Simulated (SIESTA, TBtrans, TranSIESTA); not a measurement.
**Transport through 7 atomic layers of GaSb(001), Sb-terminated, between Mo(100) leads (relaxed at zero bias, lead layers held)**

Which level of theory is enough for the transmission of 7 atomic layers of GaSb(001), Sb-terminated, between Mo(100) leads (relaxed at zero bias, lead layers held)? The current runs along the third cell vector; the first and last atoms are layers of the leads.

Main program and level: SIESTA 5.4.2, TranSIESTA 5.4.2 and TBtrans 5.4.2; PBE, numerical atomic orbitals (DZP), PseudoDojo norm-conserving files converted to PSML; other levels are named step by step, in the first sound run; inputs show where later runs differ.

**1. The structure**

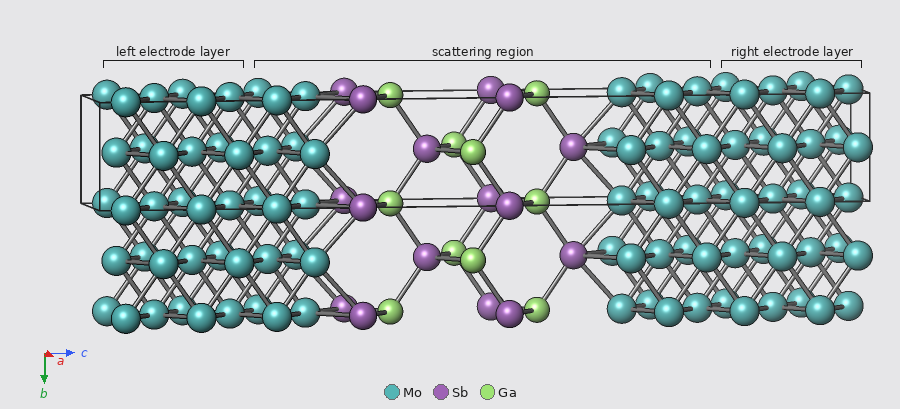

Start, viewed from the side, with the c axis across the page; molybdenum teal, antimony purple, gallium green. 1×2×1 cells are drawn. Some periodic images of atoms are drawn too.

The cell holds 33 atoms: 26 Mo, 4 Sb and 3 Ga. Its edges and angles: a = 4.469 Å, b = 4.469 Å, c = 32.189 Å, α = 90.0°, β = 90.0°, γ = 90.0°. Regions: left electrode layer, 8 atoms (8 Mo); scattering region, 17 atoms (10 Mo, 4 Sb and 3 Ga); right electrode layer, 8 atoms (8 Mo). The structure's axis is c.

**2. Relaxation with the leads held**

Contact distances set the coupling to the leads, so they are relaxed before any transport step; the lead layers are held so that they stay copies of the electrode cell.

The input, RELAX.fdf:

```
SystemLabel RELAX
NumberOfAtoms 33
NumberOfSpecies 3
%block ChemicalSpeciesLabel
  1 42 Mo
  2 51 Sb
  3 31 Ga
%endblock ChemicalSpeciesLabel
LatticeConstant 1.0 Ang
%block LatticeVectors
  4.468915 0.000000 0.000000
  0.000000 4.468915 0.000000
  0.000000 0.000000 32.188510
%endblock LatticeVectors
AtomicCoordinatesFormat Ang
%block AtomicCoordinatesAndAtomicSpecies
  0.000000 0.000000 0.790000 1
  2.234457 2.234457 0.790000 1
  2.234457 0.000000 2.370000 1
  0.000000 2.234457 2.370000 1
  0.000000 0.000000 3.950000 1
  2.234457 2.234457 3.950000 1
  2.234457 0.000000 5.530000 1
  0.000000 2.234457 5.530000 1
  0.000000 0.000000 7.110000 1
  2.234457 2.234457 7.110000 1
  2.234457 0.000000 8.690000 1
  0.000000 2.234457 8.690000 1
  0.000000 0.000000 10.706755 2
  2.234457 0.000000 12.239255 3
  2.234457 2.234457 13.771755 2
  0.000000 2.234457 15.304255 3
  0.000000 0.000000 16.836755 2
  2.234457 0.000000 18.369255 3
  2.234457 2.234457 19.901755 2
  2.234457 0.000000 21.918510 1
  0.000000 2.234457 21.918510 1
  0.000000 0.000000 23.498510 1
  2.234457 2.234457 23.498510 1
  2.234457 0.000000 25.078510 1
  0.000000 2.234457 25.078510 1
  0.000000 0.000000 26.658510 1
  2.234457 2.234457 26.658510 1
  2.234457 0.000000 28.238510 1
  0.000000 2.234457 28.238510 1
  0.000000 0.000000 29.818510 1
  2.234457 2.234457 29.818510 1
  2.234457 0.000000 31.398510 1
  0.000000 2.234457 31.398510 1
%endblock AtomicCoordinatesAndAtomicSpecies
XC.Functional GGA
XC.Authors PBE
PAO.BasisSize DZP
PAO.EnergyShift 0.01 Ry
PAO.SplitNorm 0.15
Mesh.Cutoff 250 Ry
ElectronicTemperature 800 K
Spin non-polarized
MaxSCFIterations 70
SCF.MustConverge true
SCF.DM.Tolerance 0.001
SCF.H.Tolerance 0.01 eV
SCF.Mixer.Method Pulay
SCF.Mixer.Weight 0.05
SCF.Mixer.History 10
WriteMullikenPop 1
%block kgrid.MonkhorstPack
  4 0 0 0.0
  0 4 0 0.0
  0 0 1 0.0
%endblock kgrid.MonkhorstPack
MD.TypeOfRun Broyden
MD.Steps 16
MD.MaxForceTol 0.08 eV/Ang
MD.MaxDispl 0.15 Ang
Geometry.Must.Converge false
WriteForces true
WriteMDXmol true
%block Geometry.Constraints
  atom [1 -- 8]
  atom [26 -- 33]
%endblock Geometry.Constraints
```

Launch:

```console
> OMP_NUM_THREADS=1 mpirun -n 8 siesta RELAX.fdf > relax.out
```

Log:

```text
[set-up: chosen lines alone; mixer, timer, moment and ruler lines and repeats of a warning are left out throughout]
                           *  WELCOME TO SIESTA  *
reinit: Reading from file RELAX.fdf
reinit: System Label: RELAX
Semicore shell(s) with  8 electrons included in the valence for Mo
Semicore shell(s) with 10 electrons included in the valence for Sb
Semicore shell(s) with 10 electrons included in the valence for Ga
%block PAO.Basis                 # Define Basis set
# WARNING: This information might be incomplete!
Mo                    5                    # Species label, number of l-shells
 n=4   0   1                         # n, l, Nzeta
   2.931
   1.000
 n=5   0   2                         # n, l, Nzeta
   7.780      5.825
   1.000      1.000
 n=4   1   1                         # n, l, Nzeta
   3.346
   1.000
 n=5   1   1                         # n, l, Nzeta
   7.780
   1.000
 n=4   2   2                         # n, l, Nzeta
   5.681      3.889
   1.000      1.000
Sb                    4                    # Species label, number of l-shells
 n=5   0   2                         # n, l, Nzeta
   5.307      3.824
   1.000      1.000
 n=5   1   2                         # n, l, Nzeta
   6.817      4.987
   1.000      1.000
 n=4   2   1                         # n, l, Nzeta
   3.101
   1.000
 n=5   2   1                         # n, l, Nzeta
   6.817
   1.000
Ga                    4                    # Species label, number of l-shells
 n=4   0   2                         # n, l, Nzeta
   5.761      4.135
   1.000      1.000
 n=4   1   2                         # n, l, Nzeta
   7.969      5.866
   1.000      1.000
 n=3   2   1                         # n, l, Nzeta
   3.094
   1.000
 n=4   2   1                         # n, l, Nzeta
   7.969
   1.000
%endblock PAO.Basis
siesta: System type = bulk
initatomlists: Number of atoms, orbitals, and projectors:     33   620   594
redata: Spin configuration                          = none
redata: Mesh Cutoff                                 =   250.0000 Ry
redata: Max. number of SCF Iter                     =       70
Total number of electrons:   463.000000
siesta: k-grid: Number of k-points = 11
  [ 1 -- 8 ]
  [ 26 -- 33 ]
                        Begin Broyden opt. move =      0
Attempting to read DM from file... Failed...
InitMesh: MESH = 48 x 48 x 320 = 737280
InitMesh: Mesh cutoff (required, used) =   250.000   273.149 Ry
[...]
iscf     Eharris(eV)        E_KS(eV)     FreeEng(eV)     dDmax    Ef(eV) dHmax(eV)
   scf:    1   -65284.858365   -65680.584266   -65680.852912  0.925856 -2.231040 57.870802
   scf:    2   -55215.620504   -62610.594804   -62610.984606  0.759488 -2.965890327.916386
   scf:    3   -65060.122075   -65764.728416   -65764.969869  0.863130 -2.600772 43.455352
   scf:    4   -65821.722497   -65800.189232   -65800.460410  0.084571 -2.623597 20.930381
   scf:    5   -65819.924707   -65814.923127   -65815.204160  0.120008 -2.793817  6.429389
   scf:    6   -65819.617233   -65821.364209   -65821.660970  0.245750 -3.240283 15.899201
   scf:    7   -65824.382158   -65824.263535   -65824.571891  0.073340 -3.368432 13.850133
   scf:    8   -65786.364732   -65821.428546   -65821.765558  0.135027 -3.481022 21.016880
   scf:    9   -65835.923154   -65830.695433   -65831.037115  0.026719 -3.496029  8.594868
   scf:   10   -65831.096597   -65830.998012   -65831.343358  0.016691 -3.549770  8.127167
   scf:   11   -65832.084645   -65831.606897   -65831.956488  0.011965 -3.580955  6.487948
   scf:   12   -65825.799114   -65831.248732   -65831.614747  0.031641 -3.578744  7.318333
[... 114 or more further cycles, with the geometry moves between them ...]
   scf:    1   -65831.340595   -65832.876609   -65833.177984  0.017180 -3.563091  3.286909
   scf:    2   -40217.514340   -57311.581750   -57312.198000  1.312558 -3.378852554.391392
   scf:    3   -65928.064920   -65833.430850   -65833.727632  1.307822 -3.583966  1.573129
   scf:    4   -65831.840141   -65833.024695   -65833.322280  0.010477 -3.583413  3.940676
   scf:    5   -65833.521963   -65833.494814   -65833.792383  0.006826 -3.582397  0.327543
   scf:    6   -65833.498213   -65833.497590   -65833.795292  0.000874 -3.582827  0.166079
   scf:    7   -65833.498916   -65833.498652   -65833.796557  0.000649 -3.583029  0.090165
   scf:    8   -65833.498102   -65833.498612   -65833.796727  0.000571 -3.582826  0.090847
   scf:    9   -65833.499026   -65833.498901   -65833.797011  0.000315 -3.582579  0.025621
   scf:   10   -65833.498946   -65833.498948   -65833.797032  0.000134 -3.582496  0.017347
   scf:   11   -65833.498896   -65833.498932   -65833.797040  0.000086 -3.582536  0.010004
   scf:   12   -65833.498933   -65833.498933   -65833.797041  0.000043 -3.582525  0.009819
SCF Convergence by DM+H criterion
max |DM_out - DM_in|         :     0.0000427425
max |H_out - H_in|      (eV) :     0.0098185227
SCF cycle converged after 12 iterations
[...]
siesta: E_KS(eV) =           -65833.4989
[...]
Max    0.038229    constrained
[...]
outcoor: Relaxed atomic coordinates (Ang):
[...]
siesta: Final energy (eV):
siesta:  Band Struct. =  -12502.142159
siesta:       Kinetic =   26568.823036
siesta:       Hartree =   68567.995589
siesta:         Edftu =       0.000000
siesta:       Eso     =       0.000000
siesta:    Ext. field =       0.000000
siesta:         Exch. =  -10669.048523
siesta:         Corr. =    -790.557286
siesta:     Bulk bias =       0.000000
siesta:   Exch.-corr. =  -11459.605809
siesta:  Ion-electron = -166050.064531
siesta:       Ion-ion =   16539.352782
siesta:       Ekinion =       0.000000
siesta: D3 dispersion =       0.000000
siesta:         Total =  -65833.498933
siesta:         Fermi =      -3.582525
[...]
WARNING: BASIS_ENTHALPY and BASIS_HARRIS_ENTHALPY files are deprecated. They will be removed in future releases.
[...]
Job completed
Job completed
```

The job ended after 8.9 min (8 MPI ranks of Arm Neoverse V2, shared host; peak memory 2.2 GiB).

Step by step:

| step | energy less that of the first step (eV) |
| --- | --- |
| 1 | 0.0000 |
| 2 | -0.1822 |
| 3 | -0.5845 |
| 4 | -0.6212 |
| 5 | -0.6629 |
| 6 | -0.6839 |
| 7 | -0.7211 |
| 8 | -0.7313 |
| 9 | -0.7506 |

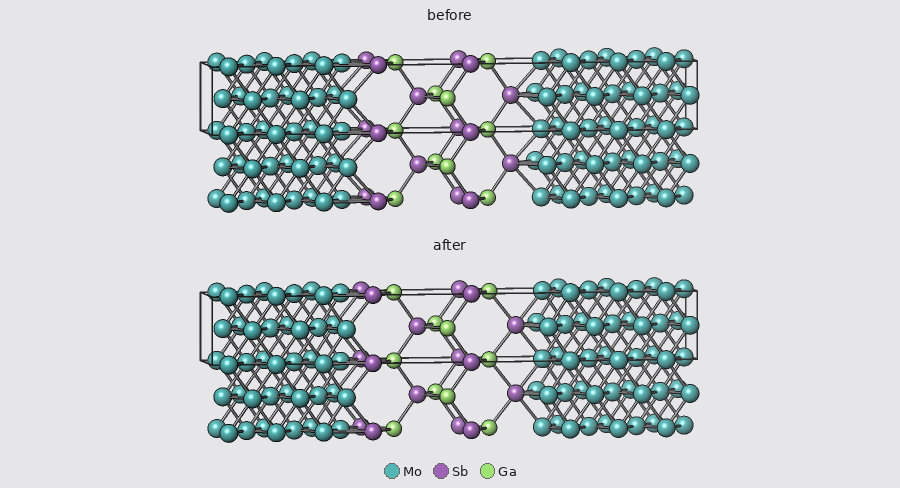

The structure before and after the relaxation, drawn at the same scale.

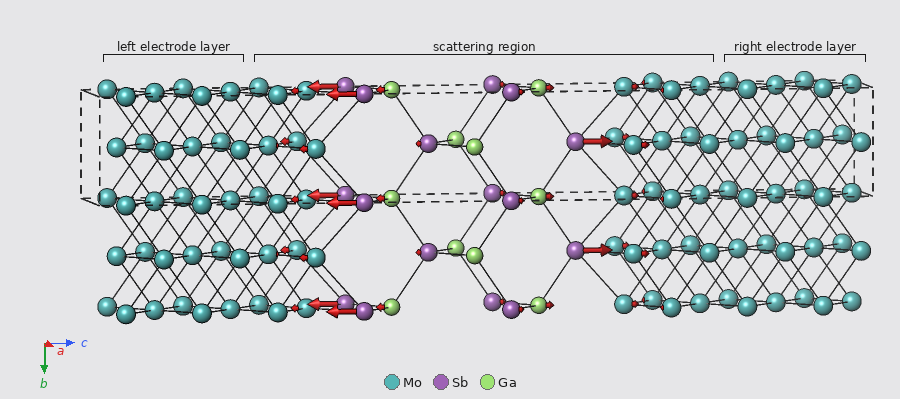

Displacements in the relaxation, exaggerated; the longest in the cell stands for 0.34 Å. 1×2×1 cells are drawn. Some periodic images of atoms are drawn too.

The atoms that moved most (Å):

| atom | dx | dy | dz | length |
| --- | --- | --- | --- | --- |
| Sb13 | 0.000 | 0.000 | -0.343 | 0.343 |
| Sb19 | 0.000 | 0.000 | 0.331 | 0.331 |
| Ga14 | 0.000 | 0.000 | -0.100 | 0.100 |
| Mo12 | 0.000 | 0.000 | -0.099 | 0.099 |
| Ga18 | 0.000 | 0.000 | 0.095 | 0.095 |
| Mo21 | 0.000 | 0.000 | 0.091 | 0.091 |
| Mo11 | 0.000 | 0.000 | -0.086 | 0.086 |
| Mo20 | 0.000 | 0.000 | 0.079 | 0.079 |

The relaxed structure:

```xyz
33
Lattice="4.4689 0.0000 0.0000 0.0000 4.4689 0.0000 0.0000 0.0000 32.1885" Properties=species:S:1:pos:R:3 pbc="T T T"
Mo    0.0000    0.0000    0.7900
Mo    2.2345    2.2345    0.7900
Mo    2.2345    0.0000    2.3700
Mo    0.0000    2.2345    2.3700
Mo    0.0000    0.0000    3.9500
Mo    2.2345    2.2345    3.9500
Mo    2.2345    0.0000    5.5300
Mo    0.0000    2.2345    5.5300
Mo    0.0000    0.0000    7.0971
Mo    2.2345    2.2345    7.1413
Mo    2.2345    0.0000    8.6042
Mo    0.0000    2.2345    8.5913
Sb    0.0000    0.0000   10.3636
Ga    2.2345    0.0000   12.1394
Sb    2.2345    2.2345   13.7112
Ga    0.0000    2.2345   15.3043
Sb    0.0000    0.0000   16.8961
Ga    2.2345    0.0000   18.4644
Sb    2.2345    2.2345   20.2323
Mo    2.2345    0.0000   21.9975
Mo    0.0000    2.2345   22.0100
Mo    0.0000    0.0000   23.4616
Mo    2.2345    2.2345   23.5065
Mo    2.2345    0.0000   25.0834
Mo    0.0000    2.2345   25.0793
Mo    0.0000    0.0000   26.6585
Mo    2.2345    2.2345   26.6585
Mo    2.2345    0.0000   28.2385
Mo    0.0000    2.2345   28.2385
Mo    0.0000    0.0000   29.8185
Mo    2.2345    2.2345   29.8185
Mo    2.2345    0.0000   31.3985
Mo    0.0000    2.2345   31.3985
```

Numbers from this step:

| Item | Value |
| --- | --- |
| free energy | -65833.7970 eV |
| Fermi energy | -3.583 eV |
| orbitals | 620 |
| largest force component on a free atom | 0.03823 eV/Å |
| geometry steps | 10 |

The path lists 9 of the run's 10 geometries; the energy of the last one is missing from the table. From the first geometry to the last the energy changes by -0.754 eV.

**3. Bulk run of the lead**

This step: PBE, numerical atomic orbitals (DZP), PseudoDojo norm-conserving files converted to PSML; periodic bulk run (SIESTA 5.4.2).

System of this step: principal layer of the lead. The structure is cubic, space group Im-3m (No. 229). Conventional cell: a = 3.160 Å, b = 3.160 Å, c = 3.160 Å, α = 90.00°, β = 90.00°, γ = 90.00°. Nearest to Mo lie 8 Mo at 2.74 Å.

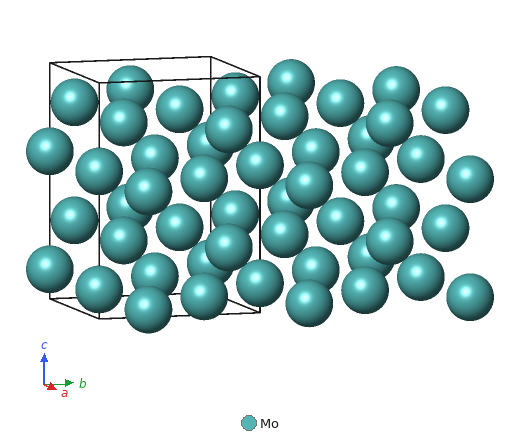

The cell of this step (molybdenum teal). 2×2×1 cells are drawn. Some periodic images of atoms are drawn too.

The half-infinite leads enter through self-energies, which come from the Hamiltonian of one bulk principal layer. This run also gives the lead's Fermi level, to which the junction is matched.

The input, ELEC.fdf:

```
SystemLabel ELEC
NumberOfAtoms 8
NumberOfSpecies 3
%block ChemicalSpeciesLabel
  1 42 Mo
  2 51 Sb
  3 31 Ga
%endblock ChemicalSpeciesLabel
LatticeConstant 1.0 Ang
%block LatticeVectors
  4.468915 0.000000 0.000000
  0.000000 4.468915 0.000000
  0.000000 0.000000 6.320000
%endblock LatticeVectors
AtomicCoordinatesFormat Ang
%block AtomicCoordinatesAndAtomicSpecies
  0.000000 0.000000 0.790000 1
  2.234457 2.234457 0.790000 1
  2.234457 0.000000 2.370000 1
  0.000000 2.234457 2.370000 1
  0.000000 0.000000 3.950000 1
  2.234457 2.234457 3.950000 1
  2.234457 0.000000 5.530000 1
  0.000000 2.234457 5.530000 1
%endblock AtomicCoordinatesAndAtomicSpecies
XC.Functional GGA
XC.Authors PBE
PAO.BasisSize DZP
PAO.EnergyShift 0.01 Ry
PAO.SplitNorm 0.15
Mesh.Cutoff 300 Ry
ElectronicTemperature 300 K
Spin non-polarized
MaxSCFIterations 200
SCF.MustConverge true
SCF.DM.Tolerance 0.0001
SCF.H.Tolerance 0.001 eV
SCF.Mixer.Method Pulay
SCF.Mixer.Weight 0.05
SCF.Mixer.History 10
WriteMullikenPop 1
%block kgrid.MonkhorstPack
  6 0 0 0.0
  0 6 0 0.0
  0 0 16 0.0
%endblock kgrid.MonkhorstPack
Diag.ParallelOverK true
TS.HS.Save true
TS.DE.Save true
```

Launch:

```console
> OMP_NUM_THREADS=1 mpirun -n 8 siesta ELEC.fdf > dzp.lead.out
```

Log:

```text
[set-up: chosen lines alone; mixer, timer, moment and ruler lines and repeats of a warning are left out throughout]
                           *  WELCOME TO SIESTA  *
reinit: Reading from file ELEC.fdf
reinit: System Label: ELEC
Semicore shell(s) with  8 electrons included in the valence for Mo
Semicore shell(s) with 10 electrons included in the valence for Sb
Semicore shell(s) with 10 electrons included in the valence for Ga
%block PAO.Basis                 # Define Basis set
# WARNING: This information might be incomplete!
Mo                    5                    # Species label, number of l-shells
 n=4   0   1                         # n, l, Nzeta
   2.931
   1.000
 n=5   0   2                         # n, l, Nzeta
   7.780      5.825
   1.000      1.000
 n=4   1   1                         # n, l, Nzeta
   3.346
   1.000
 n=5   1   1                         # n, l, Nzeta
   7.780
   1.000
 n=4   2   2                         # n, l, Nzeta
   5.681      3.889
   1.000      1.000
Sb                    4                    # Species label, number of l-shells
 n=5   0   2                         # n, l, Nzeta
   5.307      3.824
   1.000      1.000
 n=5   1   2                         # n, l, Nzeta
   6.817      4.987
   1.000      1.000
 n=4   2   1                         # n, l, Nzeta
   3.101
   1.000
 n=5   2   1                         # n, l, Nzeta
   6.817
   1.000
Ga                    4                    # Species label, number of l-shells
 n=4   0   2                         # n, l, Nzeta
   5.761      4.135
   1.000      1.000
 n=4   1   2                         # n, l, Nzeta
   7.969      5.866
   1.000      1.000
 n=3   2   1                         # n, l, Nzeta
   3.094
   1.000
 n=4   2   1                         # n, l, Nzeta
   7.969
   1.000
%endblock PAO.Basis
siesta: System type = bulk
initatomlists: Number of atoms, orbitals, and projectors:      8   152   144
redata: Spin configuration                          = none
redata: Mesh Cutoff                                 =   300.0000 Ry
redata: Max. number of SCF Iter                     =      200
Total number of electrons:   112.000000
siesta: k-grid: Number of k-points = 312
Attempting to read DM from file... Failed...
InitMesh: MESH = 48 x 48 x 72 = 165888
InitMesh: Mesh cutoff (required, used) =   300.000   318.846 Ry
[...]
iscf     Eharris(eV)        E_KS(eV)     FreeEng(eV)     dDmax    Ef(eV) dHmax(eV)
   scf:    1   -15228.026392   -15282.080019   -15282.086068  0.473146 -1.941998  6.671241
   scf:    2   -15285.446603   -15283.779786   -15283.787186  0.041579 -2.069887  6.099442
   scf:    3   -15297.134639   -15292.533700   -15292.544712  0.371680 -3.377809  0.167185
   scf:    4   -15292.480397   -15292.524088   -15292.534600  0.028680 -3.270029  0.376602
   scf:    5   -15292.563736   -15292.546920   -15292.557836  0.012454 -3.362046  0.092857
   scf:    6   -15292.549168   -15292.548451   -15292.559475  0.004490 -3.390117  0.005574
   scf:    7   -15292.548478   -15292.548469   -15292.559480  0.000588 -3.388213  0.004340
mix: Pulay -- inversion failed, > SVD [rank/size] 3 / 6
   scf:    8   -15292.548465   -15292.548468   -15292.559484  0.000218 -3.389501  0.000369
   scf:    9   -15292.548468   -15292.548468   -15292.559484  0.000007 -3.389450  0.000210
SCF Convergence by DM+H criterion
max |DM_out - DM_in|         :     0.0000074510
max |H_out - H_in|      (eV) :     0.0002104684
SCF cycle converged after 9 iterations
[...]
siesta: E_KS(eV) =           -15292.5485
[...]
Max    0.000007    constrained
[...]
siesta: Final energy (eV):
siesta:  Band Struct. =   -3197.839548
siesta:       Kinetic =    4821.117042
siesta:       Hartree =    1931.744818
siesta:         Edftu =       0.000000
siesta:       Eso     =       0.000000
siesta:    Ext. field =       0.000000
siesta:         Exch. =   -2067.482116
siesta:         Corr. =    -172.708929
siesta:     Bulk bias =       0.000000
siesta:   Exch.-corr. =   -2240.191045
siesta:  Ion-electron =   -9558.790795
siesta:       Ion-ion =  -10246.428489
siesta:       Ekinion =       0.000000
siesta: D3 dispersion =       0.000000
siesta:         Total =  -15292.548468
siesta:         Fermi =      -3.389450
[...]
WARNING: BASIS_ENTHALPY and BASIS_HARRIS_ENTHALPY files are deprecated. They will be removed in future releases.
[...]
Mulliken Atomic Populations:
Atom #   charge [q] valence [e]  Species
     1    -0.000000   14.000000  Mo
     2    -0.000000   14.000000  Mo
     3     0.000000   14.000000  Mo
     4     0.000000   14.000000  Mo
     5    -0.000000   14.000000  Mo
     6    -0.000000   14.000000  Mo
     7     0.000000   14.000000  Mo
     8     0.000000   14.000000  Mo
--------------------
 Total     0.000000
[...]
Job completed
Job completed
```

Wall time 13 s (8 MPI ranks); peak memory 1.7 GiB.

Numbers from this step:

* free energy: -15292.5595 eV
* Fermi energy: -3.389 eV
* orbitals: 152
* largest coupling past the next principal layer: 4.31e-7 eV

SIESTA lists orbital radii in bohr. The longest on the lead's atoms, 7.78 bohr, is 4.12 Å, so two such orbitals overlap up to 8.23 Å; the nearest atoms of layers two apart are 8.21 Å apart. The projectors of the pseudopotentials let the Hamiltonian reach a little farther than the overlap.

A principal layer may touch only the next one. The stored Hamiltonian's elements past the next layer are 4.3e-7 eV at most, small enough to leave out.

[end of part 1 of 4]

[Logs are printed without paths, hosts, clocks, repeated set-up lines and the standing remarks that a program may print on its own settings, such as how far it seeks lower states.]

[Hosts, paths, dates, database ids (printed as entryN), source tags and the programs' standing remarks are cut or masked in the printed files.]

[The hand estimate by Mott's formula is printed only where it lies within 25 % of the full integral.]
